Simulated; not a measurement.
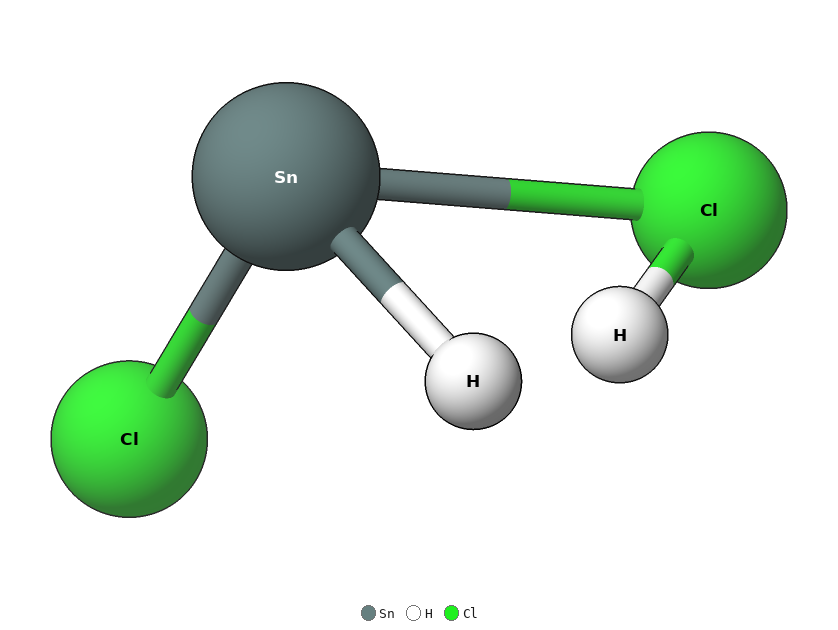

The geometry was computed by a saddle-point search with PBE0-D4/def2-TZVP. Level of theory: RHF-CCSD(T), frozen core with filled d shells/def2-TZVPP, core potentials on Sn.

Computed properties:

The species is Cl2H2Sn.
- T1 diagnostic: 0.012

Cost: the run behind this (5 atoms in its input) needed 17 s on 2 threads (processor not recorded). The program was a development build.
